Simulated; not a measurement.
Geometry relaxation, with input and output: C$_{2}$H$_{6}$O (part 2 of 2)

Continued. System: C$_{2}$H$_{6}$O (disordered cell, 36 atoms in the cell). Method: DFT PBE-D3(BJ), scalar-relativistic, plane waves, PAW, no spin polarisation; cutoff 420 eV, 1×1×1 k-mesh, Fermi–Dirac smearing of 0.05 eV. It belongs to a series of runs on one base structure; here: start relaxed.

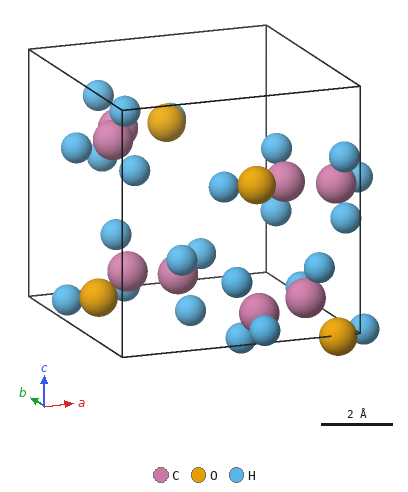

The geometry at step 5 of the log (spheres-only view of the cell of the calculation, seen slightly off an axis).

Log, continued:
```
relax step  10: F+E_penalty+E_count = -4662.80557985 eV  Δ(F+E_penalty+E_count) = -5.198e-2 eV  max|allowed force component| = 2.071e-1 eV/Å  Δτ_max = 0.1958 Å  (9 SCF iters, accepted)
NSCF: frozen V_eff on 1 k-points
the band table was solved once a step of the walk had ended and its energy, with any forces and stress, was formed, with the checks that follow a solve (519 applications of the Hamiltonian). They found nothing against the state; the energy, forces and stress were not computed again (output.eigenvalues in the input reference)
WARN: The input density's exchange-correlation potential varies sharply where the density is thin. Do not read a vacuum level from v_tot or v_xc, or from such a field of the output density. On a cell that repeats whose density bears no net charge and no dipole along the vacuum's axis use v_es (v_loc + v_h of the components); under efield.dipole_correction with no amplitude use v_es + v_field, which holds any external_charges[].barrier, or the levels of the report's work_function block, which leave it out; under a non-zero efield.amplitude the vacuum is tilted and has no level; on a cell that repeats and bears such a dipole with no correction it is tilted too, and efield.dipole_correction with no amplitude gives each side of its ramp a level where efield: is served; in a cell that repeats whose density bears a net charge (total_charge, or a fill off its count) it is curved and has none; of a slab under crystal.periodic whose density bears no net charge use v_es, which has a level on each side, short of where the two are joined; of another it falls or rises all the way out and has none; of a slab beside external_charges read slab_vacuum_level instead, which it has where they leave it neutral. The grid or the basis barely resolves most such structure, and the values can differ between equally converged runs; as a rule a tighter scf.convergence.dr2_threshold does not remove it. Where the density itself ripples (under the LDA too) a higher basis.ecutwfc lessens it. The files hold the spikes' plane waves up to the density's cutoff. Files: v_tot and the like, and their columns of v_z.tsv (output.write_potential); v_xc and the like, and their columns of v_comp_z.tsv (output.write_potential_components); where files of the output density stand in their place, no point of their own thin density is over the threshold below, and this is of outcome.potential() and, of a run that writes arrays (npy), the arrays of these names. Measured: with its Gaussian average of σ = 0.25 Å subtracted twice, the exchange-correlation potential is over 0.1 eV at 111 of the grid points where the equally averaged density (valence and model cores) is under 1e-3 e/Å³, and 1.51 eV at the most among them, at an averaged density of 9.1e-4 e/Å³. See output.write_potential in the manual, Limitations
Free energy (F): -4662.805580 eV
Harris-Foulkes:  -4662.805580 eV  (|F-HF|=8.72e-9)
Internal energy: -4662.805580 eV  (E = F + TS)
E sigma→0 (E₀):  -4662.805580 eV
Fermi energy:    0.351374 eV
--- Per-component energies (eV) ---
  E_band       = -688.987013
  E_kinetic    = 1762.046282
  E_local      = -5589.709855  (includes V_loc(G=0)·N_el)
  E_nonlocal   = 448.664070
  E_hartree    = 2016.729169
  E_xc         = -893.533865
  E_vxc        = -1127.830017  (∫ρ·V_xc dr)
  E_paw        = -1441.846575  (= ΣΔE_a)
  E_vpaw       = -215.594519  (= ΣTr[D̂ρ^β])
  E_aug_tail   = -0.022303  (compensation charges beyond the density's cutoff)
  E_ewald      = -963.832677
  E_disp       = -1.299825  (pairwise vdW)
  E_smearing   = -0.000000  (= −TS)
  E_closure    = -0.000000  (closes the sum)
  Σ components = -4662.805580   (vs F -4662.805580, Δ=0.00e0)
--- Forces (eV/Å), atoms counted from 1 ---
  atom   1  C     -0.00740148     0.03567978     0.02799323
  atom   2  C      0.02030771    -0.00417608    -0.02379926
  atom   3  O     -0.03676103    -0.01629874    -0.03740799
  atom   4  H     -0.02772906    -0.00245507     0.03326446
  atom   5  H      0.01157663    -0.03583274     0.04567126
  atom   6  H      0.01318256    -0.00391527    -0.02428708
  atom   7  H      0.06009531    -0.00200987     0.01077301
  atom   8  H     -0.00556436    -0.00602812    -0.00516866
  atom   9  H      0.02640373     0.04155409    -0.08672448
  atom  10  C     -0.07668083    -0.03069170     0.01498552
  atom  11  C      0.10390064     0.00074075     0.00404305
  atom  12  O     -0.01127037     0.03088069    -0.00595381
  atom  13  H     -0.00271312    -0.01190740     0.00635549
  atom  14  H     -0.00768740    -0.05357087    -0.06042167
  atom  15  H      0.00308680    -0.02078781     0.07253761
  atom  16  H     -0.00382703    -0.00996337     0.01453277
  atom  17  H     -0.01869867     0.05946364    -0.09693671
  atom  18  H     -0.02383202     0.08011755     0.07453828
  atom  19  C     -0.00160784    -0.06815659     0.01135442
[...]
  atom  20  C     -0.14749178     0.00022082    -0.15206116
  atom  21  O      0.16660114     0.17803818     0.20706935
  atom  22  H      0.06227859    -0.11905877     0.00026122
  atom  23  H      0.02351730    -0.01075042    -0.03232288
  atom  24  H     -0.08145096    -0.10980353     0.08899257
  atom  25  H     -0.10530326    -0.04690226    -0.07563205
  atom  26  H      0.04603165     0.06980069    -0.05481285
  atom  27  H     -0.02431375    -0.00638953     0.08210722
  atom  28  C      0.01211656    -0.01363274     0.02996057
  atom  29  C      0.01052666    -0.04373493    -0.06170830
  atom  30  O     -0.03225304     0.08138656     0.04098539
  atom  31  H      0.01322115    -0.00306582    -0.02106184
  atom  32  H     -0.00732911     0.00456845     0.00663952
  atom  33  H      0.01391704     0.00465225    -0.02510354
  atom  34  H      0.01647109    -0.00098367    -0.03049206
  atom  35  H      0.01030048    -0.00304652    -0.00061102
  atom  36  H      0.00840831     0.03603758     0.02239332
  max |Σ_I F_I| component: 4.71e-5 eV/Å
--- Band table (eV) ---
  k-point 0: bands = ["-21.8698", "-21.8468", "-21.0724", "-21.0308", "-14.7652", "-14.7162", "-14.6292", "-14.4533", "-11.2246", "-11.1969", "-11.0011", "-10.9344", "-9.0805", "-9.0073", "-8.5862", "-8.5131", "-7.7081", "-7.5065", "-7.3755", "-7.1004", "-6.2960", "-6.1179", "-5.9225", "-5.7629", "-5.5470", "-5.4270", "-5.3620", "-5.2354", "-5.1100", "-4.9944", "-4.8087", "-4.6118", "-4.4323", "-4.2519", "-3.9085", "-3.6397", "-2.7343", "-2.6770", "-2.0663", "-1.9699", "2.6659", "3.4921", "3.9750", "4.4033", "4.7317", "4.7966", "5.1879", "5.3233", "5.8522", "6.0453", "6.1648", "6.3207", "6.4623", "6.5824", "6.8704", "7.0254", "7.1301", "7.4120", "7.5393", "7.7312", "7.9176", "8.1178", "8.3900", "8.5087", "8.7032", "8.8941", "8.9262", "9.0016", "9.3179", "9.4893", "9.5783", "9.6458", "9.8025", "10.1593", "10.3429", "10.4190"]
--- Relaxed structure (10 steps of the walk, 10 accepted, 0 SCFs on fresh bases) ---
  F+E_penalty+E_count = -4662.80557985 eV   max|allowed force component| = 2.071e-1 eV/Å
  atoms:
    - { symbol: C, position: [0.32522508210882356, 0.8382749388610714, 0.6346343102662317] }
    - { symbol: C, position: [0.41456605406201624, 1.0249059045222784, 0.6111001909981804] }
    - { symbol: O, position: [0.6079479190353381, 1.002099977981017, 0.6044179445136856] }
    - { symbol: H, position: [0.6622211711637108, 1.1238035579209031, 0.5864267295724369] }
    - { symbol: H, position: [0.36349437717630423, 1.090839152947308, 0.48384067534131014] }
    - { symbol: H, position: [0.3747052592414052, 1.1158884528468769, 0.7265619865059271] }
    - { symbol: H, position: [0.1751370573893289, 0.848470789554361, 0.6246611609964805] }
    - { symbol: H, position: [0.3732780487898028, 0.7457612537934167, 0.5259599841638604] }
    - { symbol: H, position: [0.35760715108596247, 0.7764292658337997, 0.767939246446365] }
    - { symbol: C, position: [1.0307201215878592, 0.3874319512975903, 0.5650127967972324] }
    - { symbol: C, position: [0.8589334758613009, 0.4969683949533667, 0.5238482407575109] }
    - { symbol: O, position: [0.7013345678424664, 0.38020676341074905, 0.5504296148898707] }
    - { symbol: H, position: [0.5929087125552263, 0.45429153335712985, 0.530672968817771] }
    - { symbol: H, position: [0.8490753432433219, 0.6169989540641344, 0.6158030494913546] }
    - { symbol: H, position: [0.8616850402723681, 0.54708167023583, 0.3806537387753298] }
    - { symbol: H, position: [1.1510921579072724, 0.47587025938946215, 0.5497039831366353] }
    - { symbol: H, position: [1.0285662442531587, 0.3348827839900539, 0.706573255370943] }
    - { symbol: H, position: [1.0448727664530113, 0.2705147634531933, 0.47050860998619787] }
    - { symbol: C, position: [0.3972133573374903, 0.5866622820554943, 0.15790351295063168] }
    - { symbol: C, position: [0.25135344499451584, 0.7334279016040673, 0.13722965941347148] }
    - { symbol: O, position: [0.10907170380969546, 0.669255817829656, 0.017082003258364332] }
    - { symbol: H, position: [0.03125831961042218, 0.7775301282314644, -0.006051945233470776] }
    - { symbol: H, position: [0.1929646250533642, 0.7697531189681918, 0.2720521636220741] }
    - { symbol: H, position: [0.3161843092244126, 0.8592684327288356, 0.08039326935400867] }
    - { symbol: H, position: [0.5106014654583311, 0.6365372532427506, 0.2447056785661197] }
    - { symbol: H, position: [0.33899263561711807, 0.46171018790486984, 0.2203194765800829] }
    - { symbol: H, position: [0.45473330212298135, 0.5497585810050343, 0.023307155962329105] }
    - { symbol: C, position: [0.6734680245471067, 0.12503800836830334, 0.07695264411869003] }
    - { symbol: C, position: [0.8778047012792318, 0.12921065807756954, 0.11272150422032945] }
    - { symbol: O, position: [0.9701096367213855, 0.026098513663179706, -0.030283866607094662] }
    - { symbol: H, position: [1.0920841990785155, 0.07703789154933796, -0.04390099406738261] }
    - { symbol: H, position: [0.9295370137391489, 0.27126907387963045, 0.11253423514637713] }
    - { symbol: H, position: [0.9085192571431014, 0.06736923564217297, 0.24746795207122366] }
    - { symbol: H, position: [0.6007386447168851, 0.18640905548647294, 0.19360810665809106] }
    - { symbol: H, position: [0.6393314127319139, 0.2001089794224089, -0.04868956110835811] }
    - { symbol: H, position: [0.6265053967857027, -0.01731428807198198, 0.06081051826719059] }
```

Trajectory as extended XYZ (Å, eV, eV/Å), 3 of the 10 frames kept, from step=1 to step=10:
```
36
Lattice="7.2936 0.0000 0.0000 0.0000 7.2936 0.0000 0.0000 0.0000 7.2936" Properties=species:S:1:pos:R:3:forces:R:3 step=1 energy=-4661.65204
C     2.2225    6.1574    4.9298   -0.0967   0.0813   0.0457
C     2.7338    7.5802    4.9376    0.3964  -0.3083  -0.1574
O     4.1396    7.5198    5.1743   -0.2700  -0.0586  -0.4400
H     4.4770    8.4306    5.1810    0.2666  -0.0878  -0.2421
H     2.5179    8.0654    3.9751   -0.0351   0.1408  -0.1672
H     2.2277    8.1600    5.7225   -0.1358   0.1723   0.1891
H     1.1439    6.1357    4.7518   -0.1564  -0.0573  -0.0200
H     2.7203    5.5857    4.1441    0.0725  -0.0868  -0.1192
H     2.4304    5.6802    5.8894   -0.1068  -0.1119  -0.1722
C     7.5693    2.6747    3.2848    0.1531   0.1249   0.0944
C     6.3810    3.6077    3.3417    0.3129  -0.1777   0.2025
O     5.2082    2.7951    3.3303   -0.3794   0.0355   0.4549
H     4.4389    3.3870    3.3667    0.1761  -0.0414   0.0522
H     6.4249    4.2216    4.2526   -0.0460   0.1007   0.0925
H     6.3943    4.2906    2.4804   -0.0362   0.1069  -0.1963
H     8.5050    3.2402    3.2907    0.0122   0.0361  -0.0289
H     7.5587    2.0031    4.1456   -0.0203  -0.1117   0.1706
H     7.5281    2.0721    2.3754    0.1787   0.0248   0.0092
C     3.7534    4.3059    1.0366   -0.1843   0.4296  -0.0153
C     2.5972    5.2801    1.0359    0.0772  -0.2684   0.1153
O     1.4185    4.5325    0.7395   -0.3026   0.1160  -0.0491
H     0.6697    5.1511    0.7370    0.0114  -0.0592  -0.0855
H     2.5151    5.7709    2.0161   -0.0384   0.0581   0.0578
H     2.7640    6.0650    0.2846   -0.0873  -0.1223   0.1226
H     4.6920    4.8207    1.2590    0.0451   0.0215  -0.0010
H     3.5897    3.5321    1.7892   -0.1034  -0.1139  -0.1260
H     3.8383    3.8259    0.0598    0.0501  -0.1116  -0.1049
C     4.2917    0.8930    0.6442    0.1550   0.1634   0.4003
C     5.7638    1.0683    0.9413   -0.4518   0.0898  -0.0498
O     6.4828    0.5328   -0.1687    0.5455  -0.2820  -0.2317
H     7.4306    0.6413    0.0138   -0.0806   0.0843  -0.0847
H     5.9970    2.1331    1.0839   -0.0011  -0.0186  -0.0965
H     6.0275    0.5434    1.8705    0.0109  -0.0510   0.1442
H     3.6831    1.2864    1.4628    0.0214   0.0122   0.1352
H     4.0303    1.4220   -0.2744   -0.0821   0.0358   0.1990
H     4.0608   -0.1657    0.5113    0.1301   0.2342  -0.0982
36
Lattice="7.2936 0.0000 0.0000 0.0000 7.2936 0.0000 0.0000 0.0000 7.2936" Properties=species:S:1:pos:R:3:forces:R:3 step=5 energy=-4662.45059
C     2.1274    6.1176    4.6990    0.0536   0.0486  -0.0010
C     2.8136    7.4736    4.6474    0.0847  -0.0482   0.0329
O     4.2208    7.2631    4.7192    0.0925   0.2659  -0.0840
H     4.6820    8.1235    4.5950   -0.2077  -0.2514   0.0225
H     2.5399    8.0024    3.7158    0.0060  -0.0110  -0.0245
H     2.4610    8.1080    5.4884    0.0409  -0.0294  -0.0367
H     1.0429    6.2125    4.5483    0.0456   0.0063  -0.0117
H     2.5379    5.4728    3.9117   -0.0276   0.0171  -0.0012
H     2.2918    5.6143    5.6563   -0.0146   0.0172  -0.0294
C     7.6405    2.7495    3.7107   -0.0497   0.0030   0.0035
C     6.4120    3.6326    3.6681   -0.0110  -0.0070  -0.0220
O     5.2342    2.8194    3.8805   -0.2194   0.2852  -0.0790
H     4.4697    3.4129    3.7489    0.2499  -0.2597   0.0939
H     6.4695    4.4134    4.4474   -0.0267  -0.0510  -0.0268
H     6.3446    4.1397    2.6862    0.0099  -0.0611   0.0820
H     8.5396    3.3725    3.6631   -0.0060  -0.0023   0.0397
H     7.6620    2.1623    4.6393    0.0135   0.0503  -0.0049
H     7.6653    2.0607    2.8568   -0.0175   0.0148   0.0827
C     3.4242    4.3590    1.0499    0.0595  -0.0787  -0.0547
C     2.2538    5.3134    1.0047   -0.1720   0.0624   0.0486
O     1.0956    4.6193    0.5167   -0.0220   0.1339  -0.0340
H     0.3984    5.2820    0.3521    0.1296  -0.0097  -0.0060
H     2.0637    5.7250    2.0093   -0.0634  -0.0310  -0.0943
H     2.4976    6.1614    0.3437   -0.0167  -0.0264   0.0527
H     4.3199    4.8663    1.4380   -0.0976  -0.0360   0.0001
H     3.2033    3.4938    1.6923   -0.0334   0.0450  -0.0193
H     3.6591    3.9765    0.0441   -0.0256   0.0317   0.0955
C     4.5526    0.8979    0.6407   -0.0343   0.0649  -0.0199
C     6.0303    1.0431    0.9096    0.0172  -0.0164  -0.0015
O     6.7655    0.3692   -0.1377    0.6779   0.1878   0.1413
H     7.6867    0.7089   -0.0890   -0.5567  -0.2238  -0.1039
H     6.3109    2.1096    0.9439    0.0342  -0.0441  -0.0178
H     6.2754    0.5979    1.8908    0.0108  -0.0039  -0.0341
H     3.9885    1.2075    1.5285   -0.0032  -0.0086  -0.0034
H     4.2345    1.5085   -0.2126    0.0478  -0.0128   0.0072
H     4.3122   -0.1444    0.4093    0.0310  -0.0210   0.0093
36
Lattice="7.2936 0.0000 0.0000 0.0000 7.2936 0.0000 0.0000 0.0000 7.2936" Properties=species:S:1:pos:R:3:forces:R:3 step=10 energy=-4662.80558
C     2.3721    6.1141    4.6288   -0.0074   0.0357   0.0280
C     3.0237    7.4753    4.4571    0.0203  -0.0042  -0.0238
O     4.4341    7.3089    4.4084   -0.0368  -0.0163  -0.0374
H     4.8300    8.1966    4.2772   -0.0277  -0.0025   0.0333
H     2.6512    7.9562    3.5290    0.0116  -0.0358   0.0457
H     2.7330    8.1389    5.2993    0.0132  -0.0039  -0.0243
H     1.2774    6.1884    4.5560    0.0601  -0.0020   0.0108
H     2.7226    5.4393    3.8362   -0.0056  -0.0060  -0.0052
H     2.6083    5.6630    5.6011    0.0264   0.0416  -0.0867
C     7.5177    2.8258    4.1210   -0.0767  -0.0307   0.0150
C     6.2647    3.6247    3.8208    0.1039   0.0007   0.0040
O     5.1153    2.7731    4.0146   -0.0113   0.0309  -0.0060
H     4.3245    3.3134    3.8705   -0.0027  -0.0119   0.0064
H     6.1928    4.5002    4.4914   -0.0077  -0.0536  -0.0604
H     6.2848    3.9902    2.7763    0.0031  -0.0208   0.0725
H     8.3956    3.4708    4.0093   -0.0038  -0.0100   0.0145
H     7.5020    2.4425    5.1535   -0.0187   0.0595  -0.0969
H     7.6209    1.9730    3.4317   -0.0238   0.0801   0.0745
C     2.8971    4.2789    1.1517   -0.0016  -0.0682   0.0114
C     1.8333    5.3494    1.0009   -0.1475   0.0002  -0.1521
O     0.7955    4.8813    0.1246    0.1666   0.1780   0.2071
H     0.2280    5.6710   -0.0441    0.0623  -0.1191   0.0003
H     1.4074    5.6143    1.9842    0.0235  -0.0107  -0.0323
H     2.3061    6.2672    0.5864   -0.0815  -0.1098   0.0890
H     3.7241    4.6427    1.7848   -0.1053  -0.0469  -0.0756
H     2.4725    3.3675    1.6069    0.0460   0.0698  -0.0548
H     3.3167    4.0097    0.1700   -0.0243  -0.0064   0.0821
C     4.9120    0.9120    0.5613    0.0121  -0.0136   0.0300
C     6.4024    0.9424    0.8221    0.0105  -0.0437  -0.0617
O     7.0756    0.1904   -0.2209   -0.0323   0.0814   0.0410
H     7.9653    0.5619   -0.3202    0.0132  -0.0031  -0.0211
H     6.7797    1.9785    0.8208   -0.0073   0.0046   0.0066
H     6.6264    0.4914    1.8049    0.0139   0.0047  -0.0251
H     4.3816    1.3596    1.4121    0.0165  -0.0010  -0.0305
H     4.6630    1.4595   -0.3551    0.0103  -0.0030  -0.0006
H     4.5695   -0.1263    0.4435    0.0084   0.0360   0.0224
```

Summary:

- outcome: converged
- electrons treated: 80
- free energy: −4662.8056 eV
- Fermi energy: 0.351 eV
- gap on the k-point mesh: 4.64 eV
- final volume: 388.00 Å³
- largest force (length of the vector) at the end: 0.320 eV/Å
- hardware: 1 thread of Intel Xeon (Sapphire Rapids), 10 GiB of memory available, shared host
- wall time: 18 s
- peak memory: 0.46 GiB

Remarks:

The program warns: the exchange-correlation potential is rough where the density is thin. The input asks for low accuracy. The k-point mesh may be coarse for a cell of this size, so the results may not be converged.
